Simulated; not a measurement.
**C2H8AlNS (SMILES C[N](C)[AlH][SH]): density, localisation and related maps**

Input

```
crystal:
  periodic: [false, false, false]
  atoms:
    - {symbol: C, position_ang: [-0.112269, 0.715030, 1.140433]}
    - {symbol: N, position_ang: [0.111013, -0.200965, 0.051649]}
    - {symbol: C, position_ang: [0.801007, -1.396266, 0.480238]}
    - {symbol: Al, position_ang: [-0.362701, 0.018283, -1.640297]}
    - {symbol: S, position_ang: [-1.407672, 1.811901, -2.336748]}
    - {symbol: H, position_ang: [-0.719629, 0.257907, 1.934522]}
    - {symbol: H, position_ang: [0.833977, 1.036196, 1.598584]}
    - {symbol: H, position_ang: [-0.634981, 1.612479, 0.802745]}
    - {symbol: H, position_ang: [0.229601, -1.939043, 1.246519]}
    - {symbol: H, position_ang: [1.784767, -1.161712, 0.910948]}
    - {symbol: H, position_ang: [0.959453, -2.076260, -0.360680]}
    - {symbol: H, position_ang: [-0.023004, -1.113584, -2.683246]}
    - {symbol: H, position_ang: [-1.439265, 2.401435, -1.129868]}
basis:
  gaussian: {orbitals: def2-TZVPP}
hamiltonian: {xc: pbe0, dispersion: d4}
output: {orbitals: {seedname: orbitals}}
```

Launched as:

```sh
dft run in.yaml --threads 2 --pin off --events-out ev --progress --plain --max-ram 32768MiB --backend cuda --devices 0, --max-vram 18GiB
```

Geometry: PBE0-D4/def2-TZVP.

These are results of RKS PBE0-D4/def2-TZVPP, not measurements.

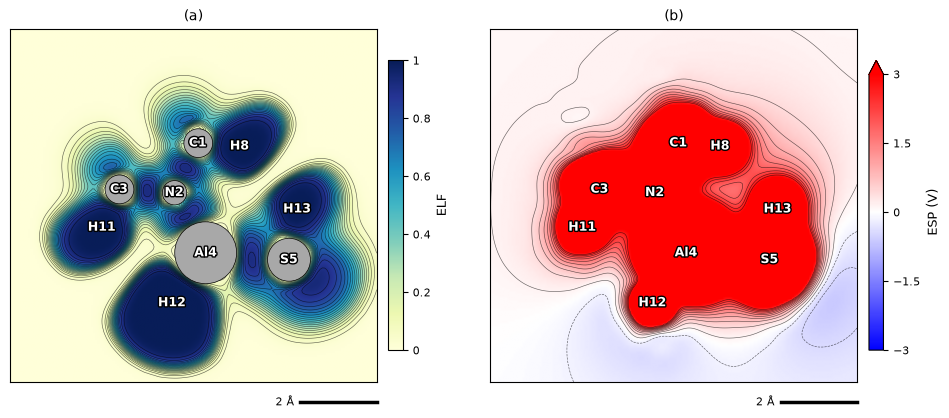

Figure 1. (a) electron localisation function; (b) molecular electrostatic potential on the plane of atoms N2, Al4 and H12. Grey discs cover the atomic cores in the ELF map.

What do the fields say about this system?

Answer.
- The plane passes through C, N, Al, S and H nuclei.
- C–N (1.44 Å): the ELF peaks at about 0.90 between the atoms (a shared electron pair).
- Al–N (1.77 Å): the ELF peaks at about 0.90 between the atoms, as expected for a polar covalent bond.
- Al–S (2.19 Å): the ELF peaks at about 0.90 in the valence shell of S, 1.0 Å from its nucleus, and is about 0.90 at the midpoint.
- C–H (1.09 Å): the ELF climbs to about 1 towards the hydrogen, as it does in any bond to H: an ordinary covalent bond to hydrogen.
- S–H (1.34 Å): the ELF climbs to about 1 towards the hydrogen.
- The ELF also peaks beside S5, away from the bonds: lone-pair regions.
- In this plane, outside the dense part of the molecule, the potential is most negative (−0.6 V) near S5.

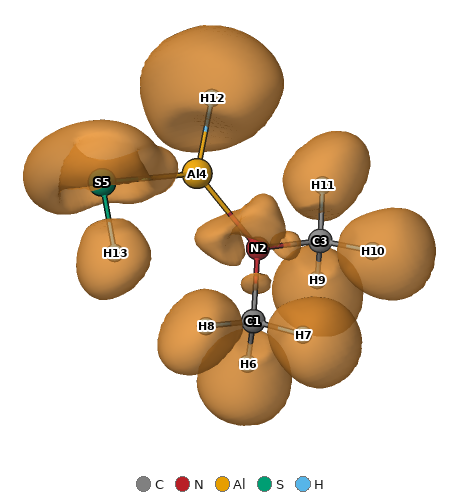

Figure 2. Isosurface of the electron localisation function at 0.85 (orange), seen at a tilt. Core shells and regions of very low density are left out.

Identify the bonds, lone pairs and shells in this picture.

Answer. The surface consists of two regions between bonded C–N atoms (shared pairs), eight regions around hydrogen nuclei, one lobe of the valence shell of N pointing towards Al and one region on S in which the atom's valence shell and bonds are merged.

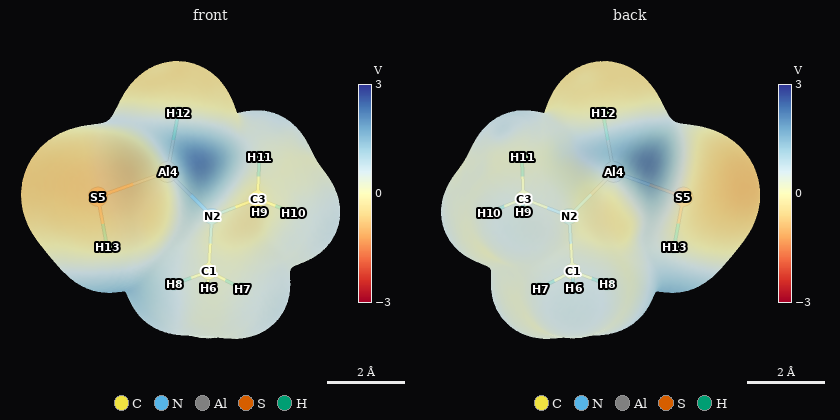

Figure 3. The molecular electrostatic potential painted on the density surface at 0.002 e/bohr³, seen from the front and from behind; the colour scale runs from red (negative) to blue (positive).

Where is the surface potential most negative and most positive?

Answer. The most negative region (about −0.8 V) lies over S5, the most positive (about +2.2 V) over Al4.

Timing: the PBE0-D4/def2-TZVPP single point behind this (13 atoms in its input) took 16 s of wall time on one NVIDIA H100 GPU, with 2 threads of AMD EPYC 7R13. The host and GPU were shared, and the program was a development build.
